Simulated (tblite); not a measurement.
# Run report: C5H10S2Si2, frequency calculation

- system: C5H10S2Si2
- method: GFN2-xTB harmonic vibrations, gas phase (tblite 0.8.0)

It belongs to a series of runs on one base structure; here: S inserted into a Si-C bond.

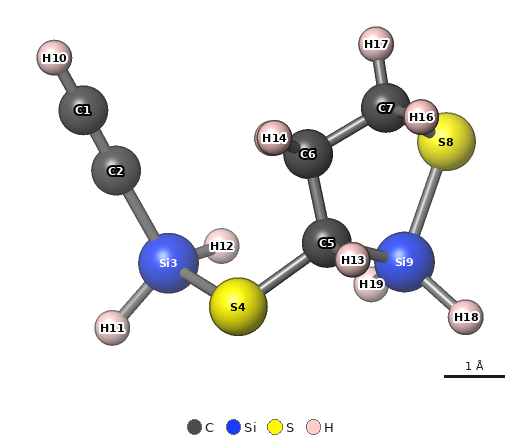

**Figure 1.** The structure (ball-and-stick view, seen at a tilt; atoms are numbered from 1 in the order of the input).

### Results in brief

```csv
quantity,value
outcome,converged
total energy,−700.1536 eV
zero-point energy,80.4170 kcal/mol
hardware,"1 CPU thread, shared host"
wall time,2.1 s
peak memory,0.18 GiB
```

### The input
```
{"job": {"kind": "ir", "xc": "GFN2-xTB", "basis": "xTB"}, "charge": 0, "multiplicity": 1}
C      3.027551     2.032122    -0.091819
C      2.749885     0.862156    -0.133913
Si     2.267111    -0.920159    -0.240996
S      0.612730    -1.150329    -1.602057
C     -0.873374    -0.576984    -0.699498
C     -0.720351     0.800594    -0.071663
C     -1.964541     1.108048     0.740709
S     -2.293816    -0.256265     1.926930
Si    -1.511480    -1.777572     0.643166
H      3.280704     3.052862    -0.047925
H      3.310456    -1.704390    -0.879728
H      1.861983    -1.382945     1.083261
H     -1.620079    -0.521883    -1.497626
H     -0.574663     1.567347    -0.837121
H      0.150848     0.816412     0.588567
H     -2.844296     1.205273     0.104515
H     -1.850309     2.012252     1.334836
H     -2.551729    -2.649782     0.114930
H     -0.466433    -2.507505     1.345347
```

The first line tells a small driver script what to run in tblite; the rest is the geometry in Å.

Launch command:
```bash
OMP_NUM_THREADS=1 python <driver script> task.json out
```

### Log
```
mode    cm-1     km/mol
  1      34.5      0.27
  2      46.3      5.30
  3      61.3      0.43
  4     103.1      1.45
  5     139.4      1.84
  6     180.9      4.55
  7     210.2      1.09
  8     211.9      1.28
  9     273.6      5.86
 10     287.5     17.24
 11     341.4      1.78
 12     429.9     21.04
 13     467.5     83.02
 14     491.4     33.40
 15     495.4     56.11
 16     515.1     40.15
 17     531.8     28.50
 18     592.8      1.23
 19     628.7     12.53
 20     649.6    235.35
 21     665.1     66.51
 22     681.1     25.27
 23     682.8     19.22
 24     686.4     83.38
 25     722.9    444.60
 26     733.2    124.89
 27     781.5    220.28
 28     797.2     41.12
 29     875.2      1.60
 30     963.3      4.02
 31    1009.6      0.90
 32    1061.7      2.58
 33    1117.7      7.71
 34    1148.4      1.43
 35    1185.4      1.49
 36    1247.4     13.27
 37    1255.8      2.24
 38    1321.6      1.00
 39    1455.4      1.91
 40    1481.2      1.77
 41    2200.3     39.62
 42    2275.0    232.72
 43    2317.9    315.33
 44    2338.4    137.49
 45    2346.4    208.76
 46    2924.1     10.56
 47    2959.3     24.42
 48    2972.0     12.16
 49    2983.9     29.03
 50    3016.5      5.84
 51    3353.5      0.05
```

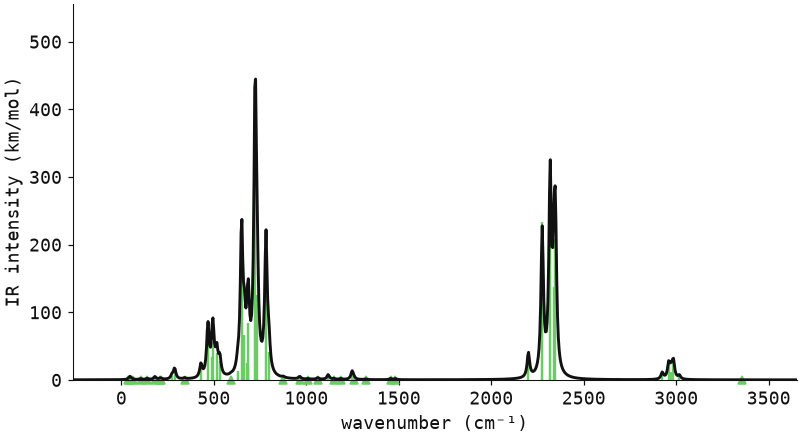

**Figure 2.** Harmonic infrared spectrum, unscaled: sticks (degenerate modes added up, dark ones marked on the axis) with a Lorentzian envelope of 16 cm⁻¹ full width, scaled to the tallest stick. 51 modes from 34 to 3354 cm⁻¹, none imaginary. The strongest line is at 723 cm⁻¹ (445 km/mol).

Hardware: one thread of Arm Neoverse N1. The machine was shared with other jobs.
